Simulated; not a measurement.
# Geometry relaxation, with input and output: TaHCl$_{4}$OF

System: TaHCl$_{4}$OF, multiplicity 2.
Method: UKS PBE/def2-SVP.

The input holds or restrains some coordinates. It belongs to a series of runs on one base structure; here: pulled along the bonds that form and break, towards end B. Figures and captions count atoms from 1; the log counts them from 0 in places.

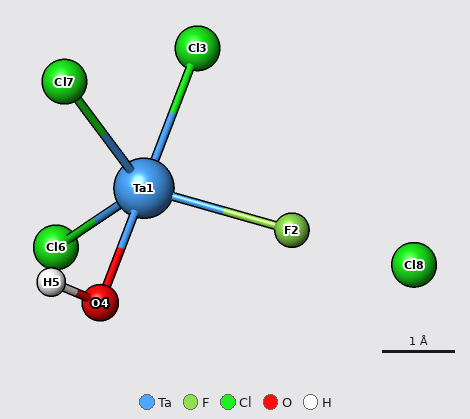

Fig. 1: The starting structure (ball-and-stick view, seen at a tilt; atoms are numbered from 1 in the order of the input). Sticks mark near contacts. Bond lengths as drawn: Cl–Ta 2.47 Å, F–Ta 2.18 Å, H–O 1.01 Å and O–Ta 2.02 Å.

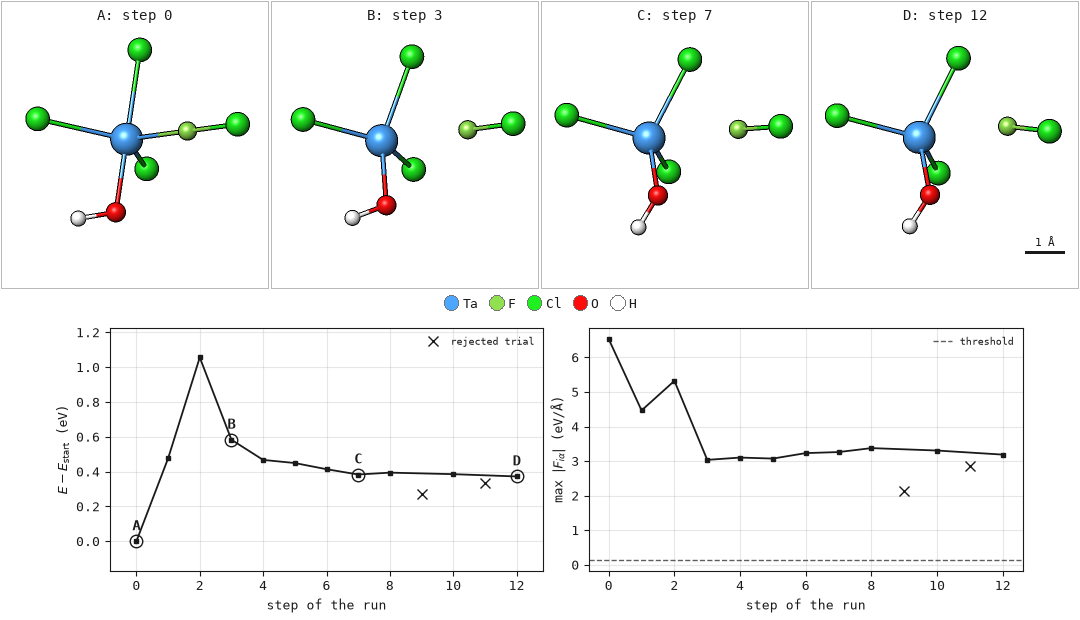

Fig. 2: Frames of the restrained relaxation (ball-and-stick view, seen at a tilt) above the curves, on which the letters mark them (the first geometry is step 0 here and step 1 in the log).

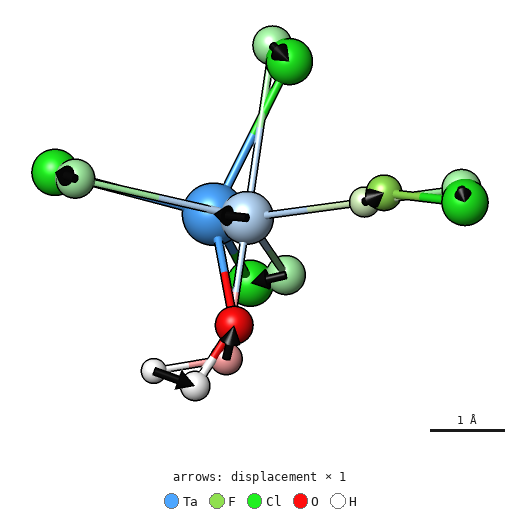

Fig. 3: Start (faint) and end (solid) with the displacements as black arrows, at true length (ball-and-stick view, seen at a tilt). The two geometries are laid on each other by the best rigid fit. The largest move after the best rigid fit is that of H5, 0.60 Å. Largest moves by element: H 0.60 Å, Ta 0.58 Å, Cl 0.51 Å, O 0.50 Å, F 0.39 Å. Among the contacts that change: Ta1–F2 2.180 → 3.127 Å, F2–Cl8 1.800 → 1.606 Å, Ta1–Cl6 2.470 → 2.313 Å, Ta1–Cl3 2.470 → 2.317 Å. Bonds break: Ta1–F2 (2.18 → 3.13 Å). Among the angles that change: Cl3–Ta1–O4 180.0° → 132.7°, Ta1–O4–H5 109.5° → 123.9°, Cl3–Ta1–Cl6 90.0° → 102.3°. After 12 geometry steps the energy has risen by 0.373 eV. Largest force component: 6.5 eV/Å at the start, 3.2 eV/Å at the end. The line search rejected the trial steps at points 9, 11 (counted from 0) and went back. (Atoms are counted from 1 in the order of the input.)

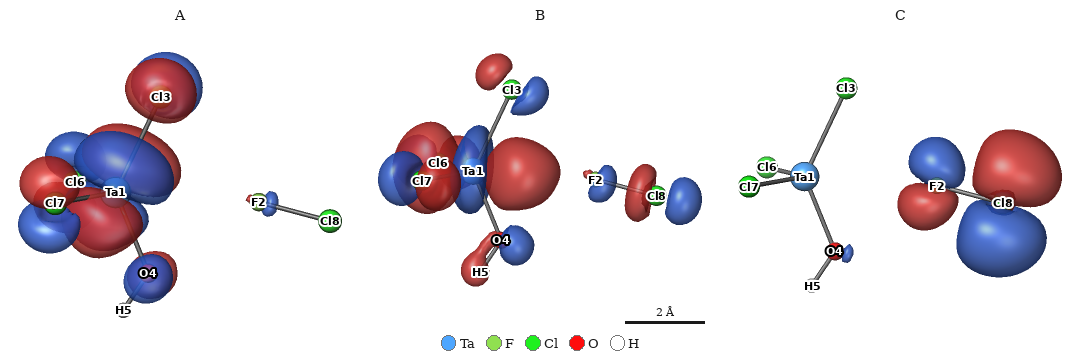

Fig. 4: Three frontier orbitals at ±0.1 Å⁻³ᐟ² (blue and red are the two phases). C is the HOMO−1 (α) (−7.03 eV). It lies mainly on Cl8 (70 %) and F2 (25 %); π-antibonding (π*) across Cl8–F2. B is the HOMO (α) (−4.46 eV). By Hirshfeld shares it lies mainly on Ta1 (65 %), Cl6 (10 %) and Cl7 (10 %). A is the LUMO (α) (−3.36 eV). It lies mainly on Ta1 (65 %), Cl3 (15 %), Cl6 (10 %) and Cl7 (10 %). The HOMO–LUMO gap is 1.10 eV between the orbital energies.

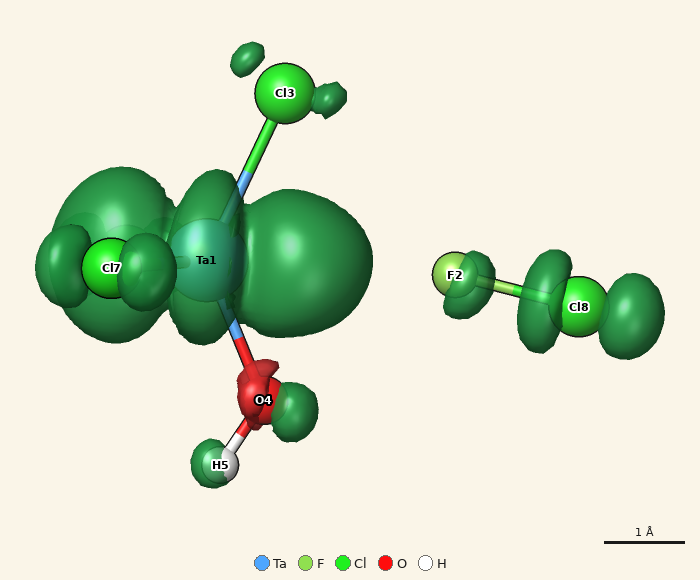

Fig. 5: Isosurfaces of the spin density (α minus β) at +0.015 (green) and −0.015 e/Å³ (red), seen face on. The unpaired spin (1 electron) lies mostly on Ta1 (about 0.7), in electrons by Hirshfeld's partition.

The input that produced these results follows, with the program's output.

Input:
```yaml
crystal:
  periodic: [false, false, false]
  atoms:
    - { symbol: Ta, position_ang: [0.0, 0.0, 0.0] }
    - { symbol: F, position_ang: [2.18, 0.0, 0.0] }
    - { symbol: Cl, position_ang: [0.0, 0.0, 2.47] }
    - { symbol: O, position_ang: [0.0, 0.0, -2.02] }
    - { symbol: H, position_ang: [-0.6343, -0.71, -2.3571] }
    - { symbol: Cl, position_ang: [-1.235, 2.139, 0.0] }
    - { symbol: Cl, position_ang: [-1.235, -2.139, 0.0] }
    - { symbol: Cl, position_ang: [3.98, 0.0, 0.0] }
magnetization:
  spin_polarized: true
  initial_magnetization: 1
basis:
  gaussian: { orbitals: def2-SVP }
hamiltonian:
  xc: pbe
relax:
  f_tol: 0.15
  max_steps: 25
  restrain:
    - { distance: [1, 7], at: 1.5, k: 30.0 }
    - { distance: [0, 1], at: 3.13, k: 30.0 }
output:
  orbitals: {}
```

Launched with:
```bash
dft run input.yaml --threads 4 --pin off --max-ram 5120MiB --backend cpu --events-out ev --progress --plain --runs-dir out
```

Log:
```
The last accepted step is kept in [file] (removed where the run ends without a failure and the disk answers)
Engine: dft, aarch64-unknown-linux-gnu
Functional definition: PBE
  parameter kappa = 0.804
  parameter beta = 0.06672455060314922
  exchange = pbe_x(kappa = kappa, mu = beta*pi^2/3)
  correlation = pbe_c(beta = beta)
1433 factors; their error is unknown
mean field evaluation 1: about -56372.3168 eV, gradient 5.0e1 eV
mean field evaluation 2: about -55939.4481 eV, gradient 2.3e2 eV
mean field evaluation 4: about -56209.9499 eV, gradient 1.2e2 eV
mean field evaluation 8: about -56382.8706 eV, gradient 1.2e-1 eV
mean field evaluation 16: about -56379.8026 eV, gradient 1.3e1 eV
mean field evaluation 32: about -56382.7480 eV, gradient 4.2e0 eV
mean field -56382.87069426 eV, -2072.0322803316 hartree, gradient 2.6e-5 eV, S^2 0.752989; 4 other end points of the search recorded, 0 dependent functions left out
the calculation of the forces begins
reference -56382.87075595 eV, -2072.0322825987 hartree; 50, 49 occupied and 87, 88 virtual orbitals, 1433 factors
relax step   1: F+E_penalty+E_count = -56382.87069426 eV  Δ(F+E_penalty+E_count) = +0.000e0 eV  max|allowed force component| = 6.531e0 eV/Å  E_restraint = 14.88750000 eV  max|allowed force component, restraints' pulls added| = 3.097e1 eV/Å  Δτ_max = 0.0000 Å  (142 SCF iters, accepted)
  distance F 1 - Cl 7 = 1.8000 Å
  distance Ta 0 - F 1 = 2.1800 Å
these checks for a lower state are left out or cut short: starts, cluster_reference, orbital_swaps, neighbouring_geometries, increment
1433 factors; their error is unknown
mean field -56382.39442495 eV, -2072.0147777574 hartree, gradient 2.3e-5 eV, S^2 0.754847; 0 other end points of the search recorded, 0 dependent functions left out
[... from here on the field's lines of each further geometry are left out, up to the last ...]
relax step   2: F+E_penalty+E_count = -56382.39442495 eV  Δ(F+E_penalty+E_count) = +4.763e-1 eV  max|allowed force component| = 4.467e0 eV/Å  E_restraint = 6.28429414 eV  max|allowed force component, restraints' pulls added| = 1.997e1 eV/Å  Δτ_max = 0.1931 Å  (46 SCF iters, accepted)
relax step   3: F+E_penalty+E_count = -56381.81437884 eV  Δ(F+E_penalty+E_count) = +5.800e-1 eV  max|allowed force component| = 5.322e0 eV/Å  E_restraint = 0.97562664 eV  max|allowed force component, restraints' pulls added| = 6.814e0 eV/Å  Δτ_max = 0.1950 Å  (45 SCF iters, accepted)
relax step   4: F+E_penalty+E_count = -56382.28721403 eV  Δ(F+E_penalty+E_count) = -4.728e-1 eV  max|allowed force component| = 3.037e0 eV/Å  E_restraint = 0.17202920 eV  max|allowed force component, restraints' pulls added| = 7.302e-1 eV/Å  Δτ_max = 0.1945 Å  (40 SCF iters, accepted)
relax step   5: F+E_penalty+E_count = -56382.40301682 eV  Δ(F+E_penalty+E_count) = -1.158e-1 eV  max|allowed force component| = 3.104e0 eV/Å  E_restraint = 0.16321218 eV  max|allowed force component, restraints' pulls added| = 5.211e-1 eV/Å  Δτ_max = 0.1947 Å  (40 SCF iters, accepted)
relax step   6: F+E_penalty+E_count = -56382.42095124 eV  Δ(F+E_penalty+E_count) = -1.793e-2 eV  max|allowed force component| = 3.075e0 eV/Å  E_restraint = 0.17502886 eV  max|allowed force component, restraints' pulls added| = 1.295e0 eV/Å  Δτ_max = 0.1932 Å  (41 SCF iters, accepted)
relax step   7: F+E_penalty+E_count = -56382.45641598 eV  Δ(F+E_penalty+E_count) = -3.546e-2 eV  max|allowed force component| = 3.233e0 eV/Å  E_restraint = 0.16911904 eV  max|allowed force component, restraints' pulls added| = 3.791e-1 eV/Å  Δτ_max = 0.1736 Å  (42 SCF iters, accepted)
relax step   8: F+E_penalty+E_count = -56382.48688324 eV  Δ(F+E_penalty+E_count) = -3.047e-2 eV  max|allowed force component| = 3.263e0 eV/Å  E_restraint = 0.17232498 eV  max|allowed force component, restraints' pulls added| = 6.886e-1 eV/Å  Δτ_max = 0.1999 Å  (40 SCF iters, accepted)
relax step   9: F+E_penalty+E_count = -56382.47613253 eV  Δ(F+E_penalty+E_count) = +1.075e-2 eV  max|allowed force component| = 3.377e0 eV/Å  E_restraint = 0.15417880 eV  max|allowed force component, restraints' pulls added| = 4.301e-1 eV/Å  Δτ_max = 0.0790 Å  (38 SCF iters, accepted)
relax step  10: F+E_penalty+E_count = -56382.59898707 eV  Δ(F+E_penalty+E_count) = -1.229e-1 eV  max|allowed force component| = 2.123e0 eV/Å  E_restraint = 0.32426679 eV  max|allowed force component, restraints' pulls added| = 2.242e0 eV/Å  Δτ_max = 0.1951 Å  (43 SCF iters, rejected (line search))
relax step  11: F+E_penalty+E_count = -56382.48488051 eV  Δ(F+E_penalty+E_count) = -8.748e-3 eV  max|allowed force component| = 3.307e0 eV/Å  E_restraint = 0.15861654 eV  max|allowed force component, restraints' pulls added| = 1.812e-1 eV/Å  Δτ_max = 0.0420 Å  (37 SCF iters, accepted)
relax step  12: F+E_penalty+E_count = -56382.53749940 eV  Δ(F+E_penalty+E_count) = -5.262e-2 eV  max|allowed force component| = 2.869e0 eV/Å  E_restraint = 0.21645299 eV  max|allowed force component, restraints' pulls added| = 8.301e-1 eV/Å  Δτ_max = 0.0973 Å  (37 SCF iters, rejected (line search))
the calculation of the forces begins
reference -56382.49812727 eV, -2072.0185887475 hartree; 50, 49 occupied and 87, 88 virtual orbitals, 1433 factors
relax step  13: F+E_penalty+E_count = -56382.49806433 eV  Δ(F+E_penalty+E_count) = -1.318e-2 eV  max|allowed force component| = 3.189e0 eV/Å  E_restraint = 0.16950629 eV  max|allowed force component, restraints' pulls added| = 3.585e-2 eV/Å  Δτ_max = 0.0412 Å  (37 SCF iters, accepted)
  distance F 1 - Cl 7 = 1.6063 Å
  distance Ta 0 - F 1 = 3.1271 Å
1433 factors; their error is unknown
mean field -56382.49806433 eV, -2072.0185864342 hartree, gradient 1.7e-5 eV, S^2 0.752669; 3 other end points of the search recorded, 0 dependent functions left out
the calculation of the forces begins
reference -56382.49812727 eV, -2072.0185887475 hartree; 50, 49 occupied and 87, 88 virtual orbitals, 1433 factors
Total energy: -56382.49812727 eV, -2072.0185887475 hartree
Atom 0 at    -0.572129    -0.066442     0.085572 Å, force     0.087246    -0.002794     0.010616 eV/Å
Atom 1 at     2.554869    -0.046651     0.087223 Å, force    -3.189375     0.055975     0.593916 eV/Å
Atom 2 at     0.289281     0.085620     2.230844 Å, force    -0.002063     0.001114     0.003394 eV/Å
Atom 3 at     0.246441    -0.195779    -1.624217 Å, force     0.004952    -0.001634    -0.014546 eV/Å
Atom 4 at    -0.253344    -0.264808    -2.465577 Å, force     0.007902     0.001880     0.008017 eV/Å
Atom 5 at    -1.670236     1.955839    -0.150594 Å, force    -0.001018     0.002229    -0.000729 eV/Å
Atom 6 at    -1.671021    -2.101600     0.146353 Å, force    -0.001540     0.000079    -0.000102 eV/Å
Atom 7 at     4.131840    -0.076179    -0.216705 Å, force     3.093897    -0.056848    -0.600566 eV/Å
Dipole moment:     0.001544    -0.035030    -0.454060 e Å
```

Trajectory as extended XYZ (Å, eV, eV/Å), 13 frames, from step=1 to step=13:
```
8
Properties=species:S:1:pos:R:3:forces:R:3 step=1 energy=-56382.87069
Ta    0.0000    0.0000    0.0000   -0.1325   0.4928  -0.3976
F     2.1800    0.0000    0.0000   -6.5309   0.0552  -0.0179
Cl    0.0000    0.0000    2.4700    0.1277  -0.0841  -1.7075
O     0.0000    0.0000   -2.0200   -0.8435  -1.3014   2.1760
H    -0.6343   -0.7100   -2.3571    0.8431   0.9280   0.0465
Cl   -1.2350    2.1390    0.0000    1.1147  -1.8996   0.0148
Cl   -1.2350   -2.1390    0.0000    1.0159   1.8151  -0.1099
Cl    3.9800    0.0000    0.0000    4.4056  -0.0059  -0.0043
8
Properties=species:S:1:pos:R:3:forces:R:3 step=2 energy=-56382.39442
Ta   -0.1930    0.0057   -0.0005    0.2955   0.2929  -0.2049
F     2.3209    0.0008   -0.0001   -4.4670   0.0340  -0.0132
Cl   -0.0001   -0.0011    2.4485    0.1287  -0.0502  -1.4720
O    -0.0090   -0.0113   -1.9934   -0.6698  -0.8306   1.8249
H    -0.6285   -0.7038   -2.3602    0.6641   0.5704  -0.0601
Cl   -1.2266    2.1219    0.0001    0.3571  -0.8783   0.0048
Cl   -1.2275   -2.1222   -0.0015    0.3056   0.8700  -0.0719
Cl    4.0194   -0.0001    0.0000    3.3858  -0.0084  -0.0075
8
Properties=species:S:1:pos:R:3:forces:R:3 step=3 energy=-56381.81438
Ta   -0.3880    0.0101   -0.0008    0.6226   0.0688  -0.0806
F     2.4941   -0.0008   -0.0002   -5.3224   0.0053  -0.0127
Cl    0.0034   -0.0015    2.4184    0.0926  -0.0252  -1.3293
O    -0.0205   -0.0204   -1.9581   -0.4435  -0.4128   1.6065
H    -0.6160   -0.6982   -2.3638    0.4253   0.2579  -0.1357
Cl   -1.2352    2.1230    0.0000   -0.2784   0.4019  -0.0047
Cl   -1.2363   -2.1221   -0.0023   -0.2710  -0.2960  -0.0400
Cl    4.0541   -0.0001   -0.0003    5.1748   0.0001  -0.0035
8
Properties=species:S:1:pos:R:3:forces:R:3 step=4 energy=-56382.28721
Ta   -0.5633    0.0239    0.0264    0.3088   0.0828  -0.2897
F     2.5714   -0.0196   -0.0121   -3.0371  -0.0227  -0.0238
Cl    0.1242   -0.0113    2.2663    0.1298  -0.0020  -0.2968
O    -0.0019   -0.0169   -1.8312   -0.4975  -0.7302   0.3868
H    -0.4751   -0.7191   -2.3597    0.5124   0.6108   0.2322
Cl   -1.3844    2.1801    0.0107   -0.1490  -0.0506   0.0064
Cl   -1.3935   -2.1461   -0.0028   -0.1469   0.0810  -0.0258
Cl    4.1782   -0.0012   -0.0048    2.8794   0.0309   0.0108
8
Properties=species:S:1:pos:R:3:forces:R:3 step=5 energy=-56382.40302
Ta   -0.6072    0.0272    0.0515    0.4201   0.0001  -0.1651
F     2.5230    0.0172   -0.0893   -3.1039   0.1143  -0.0778
Cl    0.2698   -0.0094    2.2108   -0.0543  -0.0150  -0.2012
O     0.1462   -0.0619   -1.7188   -0.4151  -0.3861   0.2960
H    -0.2824   -0.6950   -2.3456    0.1997   0.3554   0.0904
Cl   -1.5447    2.1390    0.0279   -0.0556  -0.0819  -0.0461
Cl   -1.5747   -2.0877   -0.0034   -0.0170   0.1168   0.0117
Cl    4.1255   -0.0394   -0.0402    3.0261  -0.1036   0.0922
8
Properties=species:S:1:pos:R:3:forces:R:3 step=6 energy=-56382.42095
Ta   -0.5811    0.0032    0.0598    0.1876  -0.1371  -0.0628
F     2.5434    0.0242   -0.0222   -3.0748   0.1156   0.0361
Cl    0.3486   -0.0123    2.1804   -0.0488   0.0094  -0.0227
O     0.2331   -0.1695   -1.6591   -1.2522  -0.6732  -1.1804
H    -0.3689   -0.5364   -2.4139    1.1197   0.7497   1.2952
Cl   -1.6158    2.0738   -0.0448    0.0365  -0.1033  -0.0535
Cl   -1.6539   -2.0624    0.0357    0.0227   0.1372   0.0321
Cl    4.1503   -0.0306   -0.0429    3.0092  -0.0983  -0.0441
8
Properties=species:S:1:pos:R:3:forces:R:3 step=7 energy=-56382.45642
Ta   -0.5326   -0.0634    0.1100   -0.1459   0.1944  -0.2997
F     2.5798    0.1771   -0.0693   -3.2330   0.5078  -0.0971
Cl    0.3893   -0.0583    2.2352    0.0175   0.0393   0.0140
O     0.1975   -0.1697   -1.6445   -0.1797  -0.3791  -0.2504
H    -0.3782   -0.4280   -2.4097    0.2806   0.2037   0.2965
Cl   -1.6113    1.9685   -0.1828    0.0491  -0.0681   0.1971
Cl   -1.7497   -2.0368    0.0667    0.0817   0.0240   0.0327
Cl    4.1609   -0.0994   -0.0127    3.1296  -0.5221   0.1069
8
Properties=species:S:1:pos:R:3:forces:R:3 step=8 energy=-56382.48688
Ta   -0.5741   -0.0686    0.0661   -0.1586  -0.0058   0.6876
F     2.5525    0.0042    0.0186   -3.2627   0.1520   0.1785
Cl    0.3621    0.0630    2.1830   -0.0252  -0.0055   0.0368
O     0.1868   -0.2043   -1.6383    0.3261  -0.0568  -0.6502
H    -0.2644   -0.2925   -2.5026   -0.0226   0.0045  -0.0164
Cl   -1.6636    1.9588   -0.1124   -0.0380   0.0765  -0.0226
Cl   -1.6977   -2.0907    0.1624    0.0031  -0.0061  -0.0047
Cl    4.1542   -0.0798   -0.0839    3.1780  -0.1588  -0.2090
8
Properties=species:S:1:pos:R:3:forces:R:3 step=9 energy=-56382.47613
Ta   -0.5728   -0.0672    0.0756   -0.0870  -0.0015   0.4299
F     2.5551   -0.0120    0.0624   -3.3775   0.1627   0.4458
Cl    0.3238    0.0815    2.2087   -0.0125  -0.0030   0.0173
O     0.2129   -0.1962   -1.6296    0.2402  -0.0285  -0.3799
H    -0.2504   -0.2729   -2.4885   -0.0304  -0.0007  -0.0311
Cl   -1.6756    1.9522   -0.1315   -0.0264   0.0560  -0.0141
Cl   -1.6762   -2.0997    0.1555   -0.0024  -0.0162  -0.0006
Cl    4.1388   -0.0957   -0.1598    3.2960  -0.1688  -0.4673
8
Properties=species:S:1:pos:R:3:forces:R:3 step=10 energy=-56382.59899 accepted=F
Ta   -0.5859   -0.0615    0.0983    0.3514  -0.0286  -0.1674
F     2.5475   -0.0942    0.1577   -2.1234   0.0393   0.6370
Cl    0.2203    0.1378    2.2670   -0.0439  -0.0052  -0.1314
O     0.2826   -0.1668   -1.6005   -0.2265   0.0202   0.1442
H    -0.1944   -0.2123   -2.4601    0.0696   0.0016   0.1518
Cl   -1.7125    1.9442   -0.1748    0.0100  -0.0885   0.0105
Cl   -1.6155   -2.1357    0.1567    0.0126   0.1002  -0.0127
Cl    4.1135   -0.1214   -0.3515    1.9501  -0.0389  -0.6319
8
Properties=species:S:1:pos:R:3:forces:R:3 step=11 energy=-56382.48488
Ta   -0.5656   -0.0658    0.0740    0.0020  -0.0087   0.1260
F     2.5610   -0.0298    0.0999   -3.3073   0.1065   0.5384
Cl    0.3132    0.0836    2.2118    0.0037   0.0014   0.0282
O     0.2227   -0.1964   -1.6449    0.0920  -0.0055  -0.1002
H    -0.2838   -0.2704   -2.4810    0.0016   0.0010  -0.0111
Cl   -1.6671    1.9559   -0.1404   -0.0081   0.0183  -0.0088
Cl   -1.6633   -2.1015    0.1507   -0.0005  -0.0019  -0.0019
Cl    4.1387   -0.0856   -0.1772    3.2164  -0.1109  -0.5706
8
Properties=species:S:1:pos:R:3:forces:R:3 step=12 energy=-56382.53750 accepted=F
Ta   -0.5813   -0.0664    0.0830    0.1167  -0.0213   0.0844
F     2.5465   -0.0486    0.0056   -2.8694   0.0451   0.2622
Cl    0.3067    0.0843    2.2170   -0.0080   0.0031  -0.0032
O     0.2307   -0.1916   -1.6256   -0.0165  -0.0207  -0.1305
H    -0.2567   -0.2643   -2.4748    0.0220   0.0075   0.0510
Cl   -1.6759    1.9589   -0.1373   -0.0113  -0.0043  -0.0032
Cl   -1.6743   -2.1062    0.1624    0.0076   0.0358  -0.0131
Cl    4.1601   -0.0761   -0.1374    2.7589  -0.0454  -0.2475
8
Properties=species:S:1:pos:R:3:forces:R:3 step=13 energy=-56382.49806
Ta   -0.5721   -0.0664    0.0856    0.0872  -0.0028   0.0106
F     2.5549   -0.0467    0.0872   -3.1894   0.0560   0.5939
Cl    0.2893    0.0856    2.2308   -0.0021   0.0011   0.0034
O     0.2464   -0.1958   -1.6242    0.0050  -0.0016  -0.0145
H    -0.2533   -0.2648   -2.4656    0.0079   0.0019   0.0080
Cl   -1.6702    1.9558   -0.1506   -0.0010   0.0022  -0.0007
Cl   -1.6710   -2.1016    0.1464   -0.0015   0.0001  -0.0001
Cl    4.1318   -0.0762   -0.2167    3.0939  -0.0568  -0.6006
```

Summary:

- outcome: converged under the restraints of the input
- total energy: −56382.4981 eV
- mean-field energy: −56382.4981 eV
- ⟨S²⟩: 0.753
- largest force (length of the vector) at the end, held atoms and coordinates included: 3.245 eV/Å
- hardware: 4 threads of Arm Neoverse V2, 24 GiB of memory available, shared host
- wall time: 57 s (CPU time 3.6 min)
- peak memory: 0.29 GiB
